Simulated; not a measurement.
C16H33Cl3Si: molecular dynamics (part 3 of 4)

The same run, continued: C16H33Cl3Si; RKS BLYP/def2-SVP. The geometry comes from this level: PBE-D4/def2-SVP.

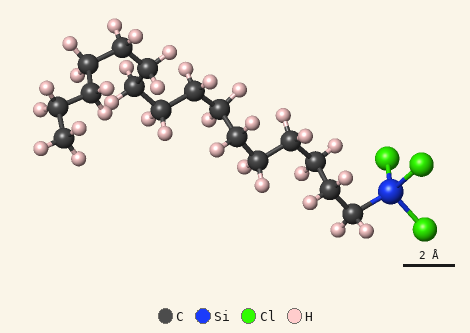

*The geometry at step 12 of the log (ball-and-stick view, seen at a tilt).*

### Trajectory as extended XYZ, continued
```
53
Properties=species:S:1:pos:R:3:forces:R:3 step=9 time_fs=9.0 energy=-62538.98614 temperature=419.5
C    -7.3108    0.6700    2.1245    0.3460  -3.5505   0.7061
C    -7.1844    0.0940    0.6848   -3.2160  -0.4018   0.1115
C    -6.0025    0.6188   -0.0108    0.3408   0.4595  -1.3595
C    -5.7527    0.0065   -1.3974    1.6047   0.4204  -0.5583
C    -4.5312    0.6188   -2.1847   -1.4739  -0.4418  -0.4507
C    -3.1527    0.4389   -1.6421    0.2172  -0.0443   0.5880
C    -2.7368   -1.0169   -1.3262    1.2951   0.5320  -0.3596
C    -1.3189   -1.1342   -0.6475   -0.1957   0.3865  -2.7593
C    -0.1100   -0.6493   -1.5607   -0.1739   0.2481  -2.6101
C     1.3542   -0.8998   -1.1098   -2.8854  -2.1496  -0.7214
C     1.6702   -0.1982    0.0893   -0.2047   3.9274   3.1497
C     2.9697   -0.4836    0.7834    1.9471  -2.0187  -2.0487
C     4.0961    0.1454   -0.1288    1.8253  -0.8430   1.4591
C     5.6356   -0.2914    0.3506   -1.5170   0.4942   0.1349
C     5.8611    0.4608    1.6669   -0.7151  -0.5627   0.2465
C     7.2656    0.1015    2.2669   -2.0355   1.7375   2.9264
Si    8.6562    0.7160    1.2632    1.9545   1.6768  -0.1372
Cl   10.3963    0.6425    2.4759   -0.3675  -0.0015  -0.2026
Cl    8.5036    2.9039    0.7072   -0.2019  -1.8942   0.4862
Cl    9.1479   -0.3063   -0.4585   -0.0073  -0.1798  -0.3726
H    -8.2451    0.3162    2.6526    0.6776   0.1756  -0.1742
H    -6.3910    0.5299    2.7737   -0.5934  -0.5337  -0.3289
H    -7.3338    1.6923    2.0441   -0.4918   3.3795  -0.3210
H    -8.1961    0.4985    0.1524    1.8677  -0.8049   0.6073
H    -7.2415   -1.0290    0.5231   -0.0639   0.5797   0.7647
H    -6.0465    1.7130    0.1610    0.2217   0.3898  -1.0877
H    -5.0685    0.3505    0.3958    1.5198  -0.5343   2.0576
H    -6.6306    0.0660   -2.0171   -0.8978  -0.0425  -0.7724
H    -5.4410   -1.0771   -1.3124   -0.7884   0.4285   0.3332
H    -4.6876    1.6664   -2.4095   -0.2818   1.0347   0.0844
H    -4.5123    0.1753   -3.1575   -0.4163  -0.8064  -1.4640
H    -2.4301    0.9360   -2.3247    0.0319  -0.1957   0.0157
H    -3.2279    1.1029   -0.7749    0.9832  -0.0861   1.0585
H    -2.7498   -1.6873   -2.2131    0.1812   0.4722  -0.5209
H    -3.4577   -1.5512   -0.7233   -0.6546  -0.0342   1.0295
H    -1.4301   -0.7581    0.3552    0.5632   0.6800   0.9183
H    -1.1566   -2.1852   -0.6152    0.3042  -1.6743   0.6409
H    -0.2081   -1.0059   -2.7594   -0.1281   0.0886   2.8754
H    -0.0402    0.4272   -1.7956   -0.8668   0.5547   0.4504
H     1.9481   -0.5188   -1.8673    1.6802   0.4235  -2.3027
H     1.4964   -1.9645   -0.9892    0.4218  -1.1267  -0.0335
H     0.8901   -0.3214    0.8449   -0.6679   0.0493   0.3007
H     1.6922    0.9322   -0.1868   -0.3806  -1.0068   0.5874
H     3.0629   -1.6478    0.7131    0.2711   1.3384   0.5012
H     3.1190   -0.1859    1.8269   -0.5677   0.2179   0.2968
H     3.9027   -0.1609   -1.1567    0.1441  -0.0974  -0.5302
H     4.0035    1.2743   -0.0754    0.2435  -0.6903  -0.0764
H     6.4424   -0.0071   -0.3631   -0.5273  -0.1893  -0.2569
H     5.7973   -1.3676    0.6631   -0.5933   0.2755  -0.9551
H     5.8529    1.5298    1.4165   -0.2850   0.4503   0.3612
H     4.8952    0.1611    2.2813    2.1145   0.8282  -0.1445
H     7.4464    0.7525    3.2641   -0.3460  -0.9136  -1.6380
H     7.1827   -0.9039    2.7157    0.7882  -0.4248  -0.5052
53
Properties=species:S:1:pos:R:3:forces:R:3 step=11 time_fs=11.0 energy=-62540.86805 temperature=691.0
C    -7.3038    0.6590    2.1267    0.1513  -0.5470  -0.1815
C    -7.2100    0.0915    0.6816   -1.5922   0.4910   0.3071
C    -6.0024    0.6266   -0.0126    0.9952  -0.4840  -0.5678
C    -5.7467    0.0173   -1.4020    0.5535   0.6656  -0.7012
C    -4.5304    0.6272   -2.1865   -1.2331  -0.1529  -1.0242
C    -3.1432    0.4384   -1.6422    0.3424  -0.1320   0.8907
C    -2.7315   -1.0280   -1.3234    0.7704   0.6052   0.0509
C    -1.3192   -1.1454   -0.6440    0.4026  -0.3136  -1.5725
C    -0.0891   -0.6410   -1.5550   -0.7519  -0.2353  -0.9437
C     1.3686   -0.9155   -1.1334   -0.8761  -0.8470  -0.5456
C     1.6901   -0.1736    0.1059   -1.2512   1.6078   1.4695
C     2.9803   -0.4991    0.7845    1.5440  -0.4568  -0.9267
C     4.1013    0.1514   -0.1124    1.7877  -1.3521   0.7334
C     5.6458   -0.3001    0.3499   -2.1073   0.8891  -0.2437
C     5.8526    0.4548    1.6609    0.9911   0.2042  -0.2884
C     7.2424    0.0949    2.2927   -1.4232   2.0553   1.0585
Si    8.6379    0.7053    1.2579    1.8590   1.7134   0.0201
Cl   10.3826    0.6352    2.4746   -0.4136   0.0004  -0.2262
Cl    8.5111    2.9297    0.6997   -0.2378  -2.0795   0.5231
Cl    9.1458   -0.3101   -0.4626   -0.0293  -0.1841  -0.3836
H    -8.2141    0.3343    2.6562   -0.0956  -0.1407   0.1583
H    -6.4099    0.4801    2.7686   -0.1225  -0.3011  -0.1589
H    -7.3594    1.7462    2.0208   -0.1218   0.5716   0.0937
H    -8.1310    0.5132    0.1584    0.5231  -0.4358   0.1488
H    -7.2851   -1.0046    0.5322    0.0194  -0.1491   0.5509
H    -6.0317    1.7210    0.1106    0.1599   0.4281  -0.7335
H    -5.0833    0.3161    0.4937    0.3373   0.0169   0.9354
H    -6.6394    0.0329   -2.0654   -0.0241   0.1440   0.0749
H    -5.4818   -1.0512   -1.2714   -0.3454  -0.1387   0.1479
H    -4.6726    1.7117   -2.3771   -0.2309   0.0588   0.0450
H    -4.5475    0.1531   -3.1841   -0.1703  -0.0507  -0.3725
H    -2.4150    0.9146   -2.3338   -0.0037  -0.1486  -0.0034
H    -3.1347    1.0764   -0.7347    0.5615  -0.1993   0.4026
H    -2.7192   -1.6504   -2.2460   -0.0424   0.1981  -0.1373
H    -3.4719   -1.5267   -0.6662   -0.0179   0.1316   0.1323
H    -1.3889   -0.7848    0.3975    0.3910   0.4015  -0.0031
H    -1.1503   -2.2250   -0.5943    0.1555  -0.6201   0.4392
H    -0.2098   -1.0478   -2.6284   -0.2133   0.1827   1.1460
H    -0.0742    0.4508   -1.7091   -0.5746   0.3715   0.0780
H     1.9941   -0.5098   -1.9345    0.3205  -0.2686  -0.5453
H     1.5831   -1.9939   -1.0125   -0.0085  -0.2700  -0.1145
H     0.8430   -0.2913    0.8184    0.0524   0.0608   0.0604
H     1.6955    0.9073   -0.1972   -0.1660  -0.0795   0.4550
H     3.0884   -1.6120    0.7367    0.2159   0.1543   0.2557
H     3.0514   -0.2115    1.8560   -0.1662   0.1825  -0.2139
H     3.8865   -0.1108   -1.1715    0.2981  -0.0443   0.1700
H     4.0230    1.2601   -0.0389    0.1626  -0.1408   0.0070
H     6.4346   -0.0431   -0.3899   -0.4132   0.0206  -0.1350
H     5.7717   -1.3752    0.6035   -0.4380  -0.1462  -0.5073
H     5.8264    1.5445    1.4366   -0.0531  -0.0506   0.2376
H     4.9840    0.2139    2.2937    0.2453   0.0786   0.5771
H     7.4387    0.7656    3.1948   -0.2899  -0.3799  -0.4128
H     7.2111   -0.8976    2.7336    0.5734  -0.8855  -0.2268
53
Properties=species:S:1:pos:R:3:forces:R:3 step=12 time_fs=12.0 energy=-62540.99940 temperature=711.2
C    -7.3000    0.6520    2.1278   -0.0909   1.0693  -0.7593
C    -7.2251    0.0907    0.6803   -0.1221   0.7061   0.7729
C    -6.0014    0.6301   -0.0145    1.5118  -0.8647   0.1106
C    -5.7428    0.0235   -1.4051    0.0026   0.6864  -0.7551
C    -4.5315    0.6312   -2.1885   -1.0692  -0.0091  -1.3538
C    -3.1380    0.4381   -1.6413    0.4325  -0.0789   1.1627
C    -2.7278   -1.0328   -1.3220    0.4237   0.5737   0.2775
C    -1.3190   -1.1513   -0.6444    0.7774  -0.8989  -0.7017
C    -0.0795   -0.6371   -1.5538   -0.8956   0.2256   0.8918
C     1.3742   -0.9247   -1.1458    0.2238  -0.2763  -0.5886
C     1.6987   -0.1588    0.1163   -1.6897   0.1098   0.7861
C     2.9876   -0.5078    0.7836    1.1893   0.7506  -0.2906
C     4.1061    0.1528   -0.1031    1.7270  -1.6135   0.3340
C     5.6485   -0.3035    0.3493   -2.4130   1.0432  -0.3940
C     5.8491    0.4519    1.6577    2.1772   0.6177  -0.8560
C     7.2290    0.0941    2.3073   -1.1427   1.4164  -0.2458
Si    8.6297    0.7008    1.2552    1.7886   1.7141   0.0867
Cl   10.3756    0.6316    2.4738   -0.4250   0.0013  -0.2290
Cl    8.5148    2.9418    0.6962   -0.2523  -2.1445   0.5345
Cl    9.1447   -0.3121   -0.4647   -0.0427  -0.1854  -0.3843
H    -8.1978    0.3422    2.6593   -0.5280  -0.2828   0.3409
H    -6.4226    0.4503    2.7632    0.2333  -0.1967  -0.0014
H    -7.3750    1.7900    2.0093    0.1215  -0.9340   0.3419
H    -8.0868    0.5129    0.1652   -0.7539   0.0769  -0.4374
H    -7.3069   -0.9926    0.5452    0.0555  -0.5801   0.4089
H    -6.0218    1.7313    0.0739    0.1196   0.2420  -0.5133
H    -5.0817    0.2973    0.5596   -0.4851   0.4317   0.0676
H    -6.6466    0.0179   -2.0908    0.4066   0.2635   0.5128
H    -5.5083   -1.0387   -1.2483   -0.1123  -0.4227   0.0349
H    -4.6687    1.7380   -2.3601   -0.1953  -0.4952   0.0114
H    -4.5683    0.1391   -3.2060   -0.0024   0.3880   0.2986
H    -2.4074    0.9016   -2.3383   -0.0206  -0.1080  -0.0140
H    -3.0789    1.0607   -0.7068    0.2731  -0.3128  -0.1048
H    -2.7039   -1.6284   -2.2654   -0.1569   0.0625   0.0972
H    -3.4811   -1.5131   -0.6332    0.3648   0.2176  -0.3940
H    -1.3622   -0.7915    0.4215    0.2542   0.2056  -0.6073
H    -1.1444   -2.2575   -0.5769    0.0231   0.2181   0.2936
H    -0.2134   -1.0659   -2.5409   -0.4075  -0.2271  -0.8153
H    -0.1003    0.4688   -1.6638   -0.3823  -0.0059  -0.1140
H     2.0258   -0.5070   -1.9812   -0.4312  -0.6391   0.4268
H     1.6275   -2.0151   -1.0255   -0.2956   0.2997  -0.1559
H     0.8184   -0.2755    0.8067    0.4383   0.0462  -0.0441
H     1.6943    0.8909   -0.1953   -0.0461   0.6913   0.2539
H     3.1044   -1.5883    0.7528    0.2167  -0.8196   0.1101
H     3.0141   -0.2216    1.8689    0.0816   0.1568  -0.4877
H     3.8824   -0.0865   -1.1783    0.3685  -0.0425   0.5080
H     4.0353    1.2494   -0.0208    0.1092   0.2244   0.0595
H     6.4243   -0.0613   -0.4055   -0.3120   0.1489  -0.0855
H     5.7522   -1.3799    0.5652   -0.3483  -0.3497  -0.2586
H     5.8118    1.5524    1.4504    0.0812  -0.2811   0.1378
H     5.0374    0.2434    2.3057   -1.0894  -0.3859   1.2690
H     7.4305    0.7647    3.1504   -0.1416   0.2907   0.6896
H     7.2340   -0.9065    2.7387    0.4507  -0.7234  -0.2276
53
Properties=species:S:1:pos:R:3:forces:R:3 step=14 time_fs=14.0 energy=-62539.81336 temperature=544.0
C    -7.2930    0.6415    2.1279   -0.8603   2.3915  -1.1458
C    -7.2544    0.0908    0.6800    2.2724   0.5268   1.5248
C    -5.9956    0.6348   -0.0174    1.6391  -0.9560   1.0241
C    -5.7353    0.0373   -1.4130   -0.5236   0.1106  -0.4287
C    -4.5361    0.6392   -2.1958   -0.5950   0.0705  -1.2742
C    -3.1265    0.4371   -1.6365    0.6516  -0.0720   1.4290
C    -2.7195   -1.0410   -1.3184    0.0684   0.6899   0.4030
C    -1.3164   -1.1654   -0.6464    1.4206  -1.5507   0.6423
C    -0.0624   -0.6282   -1.5474   -0.9951   1.3831   3.9175
C     1.3867   -0.9432   -1.1720    1.4366   0.6508  -0.1650
C     1.7117   -0.1300    0.1384   -1.9579  -2.1288  -0.4949
C     3.0047   -0.5225    0.7816    0.3973   2.2400   0.5431
C     4.1198    0.1518   -0.0839    1.5455  -1.5535  -0.0671
C     5.6479   -0.3077    0.3471   -2.8433   0.8115  -0.5779
C     5.8479    0.4477    1.6491    2.4945   0.5753  -0.5015
C     7.1996    0.0951    2.3349   -0.3734  -0.3786  -2.1998
Si    8.6151    0.6937    1.2500    1.6604   1.7368   0.2281
Cl   10.3613    0.6243    2.4721   -0.4206  -0.0002  -0.2250
Cl    8.5220    2.9641    0.6897   -0.2774  -2.2345   0.5433
Cl    9.1425   -0.3163   -0.4694   -0.0752  -0.1857  -0.3760
H    -8.1827    0.3491    2.6761   -0.7209  -0.3239   0.3310
H    -6.4383    0.3860    2.7535    0.6568  -0.0019   0.1430
H    -7.4007    1.8420    1.9977    0.5016  -2.2330   0.6249
H    -8.0329    0.5205    0.1595   -2.7276   0.9761  -1.4338
H    -7.3484   -0.9875    0.5818    0.1243  -0.7961   0.1583
H    -5.9992    1.7562   -0.0118    0.0080  -0.3301  -0.0110
H    -5.0975    0.2752    0.6862   -1.1633   0.9315  -1.2605
H    -6.6468   -0.0033   -2.1239    0.7084   0.4926   0.9527
H    -5.5626   -1.0272   -1.2023    0.2357  -0.4832  -0.2689
H    -4.6660    1.7725   -2.3265   -0.1664  -1.0495  -0.1239
H    -4.6082    0.1255   -3.2368    0.3189   0.8902   0.9875
H    -2.3929    0.8730   -2.3477   -0.0592  -0.0200  -0.0190
H    -2.9626    1.0200   -0.6584   -0.3576  -0.3166  -0.8722
H    -2.6789   -1.5840   -2.2995   -0.3327  -0.2172   0.4776
H    -3.4866   -1.4796   -0.5825    0.7230   0.1314  -1.0306
H    -1.3031   -0.8004    0.4477   -0.1069  -0.0086  -1.2355
H    -1.1329   -2.3099   -0.5353   -0.1485   1.2298  -0.0196
H    -0.2352   -1.1155   -2.4112   -0.8958  -1.2558  -4.1682
H    -0.1614    0.5005   -1.5786    0.0466  -0.7734  -0.5473
H     2.0720   -0.5216   -2.0563   -1.1608  -0.8398   1.3841
H     1.7053   -2.0447   -1.0562   -0.7856   0.9493  -0.1365
H     0.7843   -0.2427    0.7818    0.8565  -0.0465   0.0025
H     1.6915    0.8845   -0.1863    0.1694   1.6400  -0.0841
H     3.1425   -1.5724    0.7872    0.1392  -1.8608  -0.1005
H     2.9444   -0.2373    1.8791    0.5928   0.1533  -0.6917
H     3.8849   -0.0395   -1.1754    0.4017  -0.1442   0.7308
H     4.0626    1.2370    0.0176    0.0124   0.5718   0.1299
H     6.3960   -0.0923   -0.4386   -0.1102   0.3801   0.0243
H     5.7040   -1.3999    0.4834   -0.1731  -0.2768   0.1507
H     5.7861    1.5590    1.4808    0.3134  -0.4293  -0.1252
H     5.1047    0.2887    2.3702   -1.8368  -0.7253   1.2446
H     7.4117    0.7788    3.0923    0.1672   1.4326   2.3835
H     7.2914   -0.9410    2.7417    0.1051   0.2270  -0.3963
53
Properties=species:S:1:pos:R:3:forces:R:3 step=16 time_fs=16.0 energy=-62539.75474 temperature=527.1
C    -7.2886    0.6382    2.1246   -1.4623   1.6580  -0.2157
C    -7.2774    0.0927    0.6840    0.9397   1.0446  -0.0509
C    -5.9847    0.6366   -0.0173    0.7928  -0.5860   1.0564
C    -5.7294    0.0513   -1.4222   -0.2660  -1.0002   0.5178
C    -4.5426    0.6473   -2.2071    0.0651  -0.1900  -0.2064
C    -3.1130    0.4359   -1.6273    0.7553  -0.2856   0.9826
C    -2.7110   -1.0469   -1.3137    0.3138   1.0285   0.0759
C    -1.3093   -1.1843   -0.6465    1.7272  -1.3140   0.8857
C    -0.0487   -0.6158   -1.5301   -2.1012  -1.2448   0.6789
C     1.4035   -0.9597   -1.1986    1.2174   1.5925   0.6242
C     1.7186   -0.1076    0.1589   -1.3199  -1.9064  -2.1059
C     3.0232   -0.5306    0.7812   -0.0621   1.0122   0.7056
C     4.1383    0.1460   -0.0649    1.2474  -0.5362   0.2006
C     5.6382   -0.3094    0.3431   -2.8271   0.0379  -0.7196
C     5.8542    0.4451    1.6394    0.4372  -0.3086   2.0185
C     7.1692    0.0956    2.3561    1.1666   0.3508  -1.3236
Si    8.6029    0.6889    1.2451    1.5514   1.8143   0.4146
Cl   10.3465    0.6171    2.4702   -0.3801  -0.0080  -0.2140
Cl    8.5289    2.9841    0.6837   -0.2998  -2.2885   0.5364
Cl    9.1403   -0.3207   -0.4745   -0.1141  -0.1797  -0.3532
H    -8.1929    0.3442    2.7043   -0.0237  -0.1290  -0.1636
H    -6.4311    0.3219    2.7480    0.2771   0.2946  -0.1718
H    -7.4077    1.8125    2.0095    0.6705  -1.7799   0.6293
H    -8.0723    0.5594    0.1061   -1.0312  -0.0738  -0.1323
H    -7.3852   -1.0102    0.6245    0.2117   0.0061  -0.0454
H    -5.9762    1.7692   -0.0979   -0.1303  -0.6593   0.4942
H    -5.1552    0.2875    0.7666   -0.7418   0.9142  -1.7187
H    -6.6218   -0.0060   -2.1222    0.2168   0.6223   0.7184
H    -5.6082   -1.0326   -1.1669    0.4528   0.0167  -0.6361
H    -4.6699    1.7692   -2.2977   -0.1892  -0.6663  -0.2858
H    -4.6363    0.1444   -3.2323    0.5087   0.7792   0.6425
H    -2.3808    0.8435   -2.3579   -0.0965   0.0531   0.0012
H    -2.8595    0.9681   -0.6416   -0.8288   0.0742  -0.9172
H    -2.6663   -1.5479   -2.3160   -0.4011  -0.5011   0.5858
H    -3.4661   -1.4418   -0.5693    0.3815  -0.2678  -0.8798
H    -1.2481   -0.8089    0.4292   -0.4328   0.1007  -0.8391
H    -1.1267   -2.3181   -0.4942   -0.1333   1.0757  -0.2468
H    -0.2872   -1.2026   -2.4210   -0.1017   0.8319  -1.3025
H    -0.2208    0.5046   -1.5140    0.4035  -0.7936  -0.8419
H     2.0759   -0.5669   -2.0809   -0.9828  -0.4405   1.2189
H     1.7538   -2.0403   -1.0918   -0.9587   0.6490   0.0616
H     0.7814   -0.2119    0.7579    0.6104  -0.2013   0.3763
H     1.6951    0.9351   -0.1789    0.3316   0.5246   0.1601
H     3.1850   -1.6203    0.8177   -0.2265  -0.3282  -0.2553
H     2.8971   -0.2470    1.8641    0.9719   0.2173  -0.3227
H     3.9025    0.0019   -1.1463    0.2698  -0.3176   0.2666
H     4.0904    1.2444    0.0607   -0.0547   0.1134   0.0889
H     6.3632   -0.1090   -0.4706   -0.0044   0.4969   0.1881
H     5.6493   -1.4292    0.4071    0.0376   0.3221   0.4559
H     5.7721    1.5500    1.5064    0.4092  -0.1885  -0.3584
H     5.1078    0.3076    2.4759   -0.3027  -0.4703  -0.9748
H     7.3974    0.8403    3.1167   -0.1783   0.0833   1.1074
H     7.3526   -0.9675    2.7300   -0.3159   0.9514  -0.4112
```

Cost: the run behind this (53 atoms in its input) took 98 s (wall time) on one NVIDIA H100 GPU, with 2 threads of AMD EPYC 7R13. The command was `dft run in.yaml --threads 2 --pin off --events-out ev --progress --plain --max-ram 22528MiB --backend cuda --devices 0, --max-vram 18GiB`. The host and GPU were shared, and the program was a development build.
